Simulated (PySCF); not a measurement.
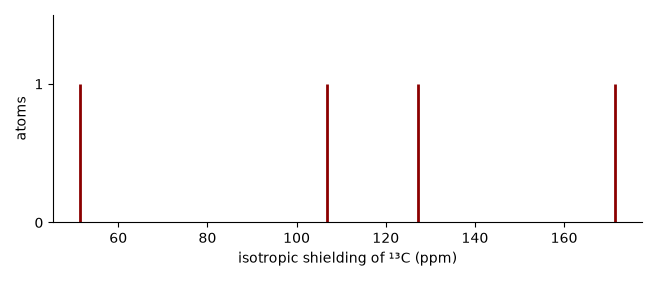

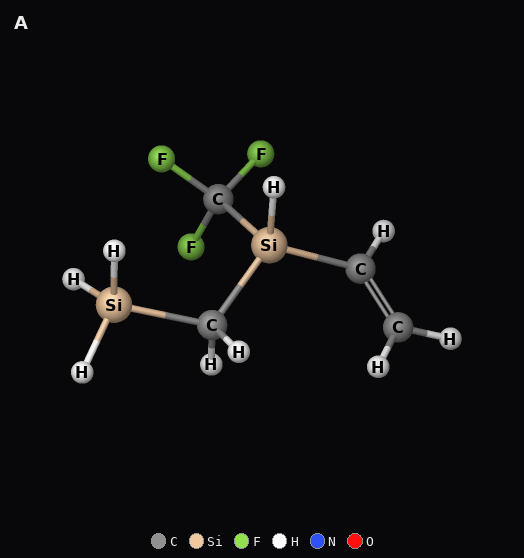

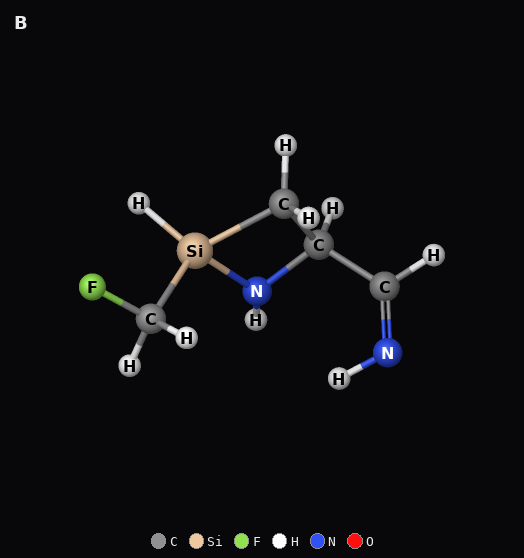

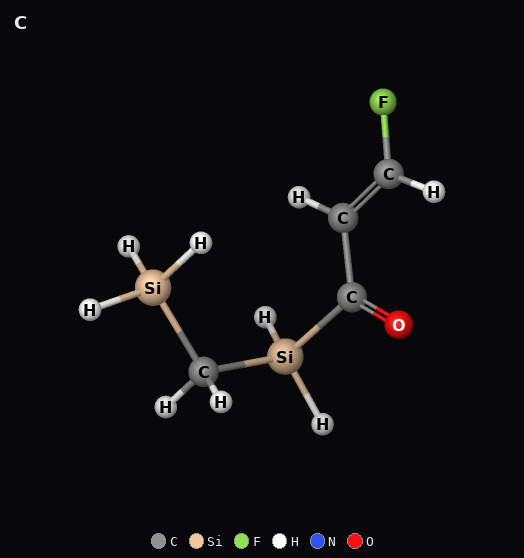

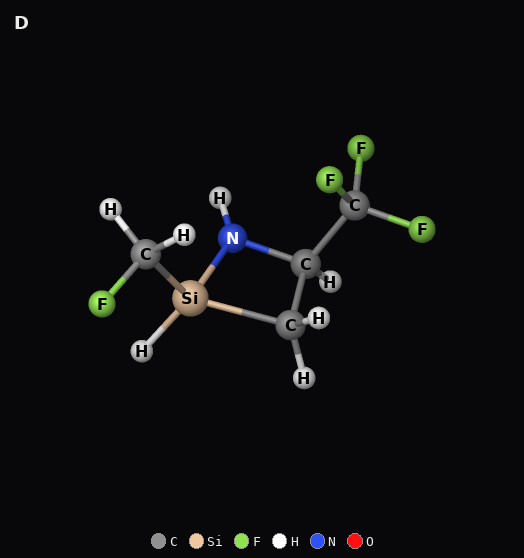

The sticks are computed shieldings of one of the molecules, for one fixed geometry (GFN2-xTB) with near-equal lines merged to their mean. Low shielding means a high chemical shift. Method: GIAO PBE0/pcSseg-1 NMR shielding, non-relativistic, gas phase (PySCF 2.14.0).

Which molecule gives this pattern?

D, `FC[Si@@H]1C[C@H](C(F)(F)F)N1`. Its 4 C atoms give lines at 51.4, 106.8, 127.3, 171.4 ppm.

The geometry is semi-empirical. Around Si such bond lengths and angles can be off by a tenth of an ångström or more and by several degrees, and values that hang on the shape move with them.

Time and hardware: 4 timed runs behind this (PBE0/pcSseg-1 NMR shielding; inputs of 17 to 18 atoms) took 81 s to 2.2 min of wall time each, on one thread of Intel Xeon at 2.5 GHz. The hosts were shared, so the times are rough.
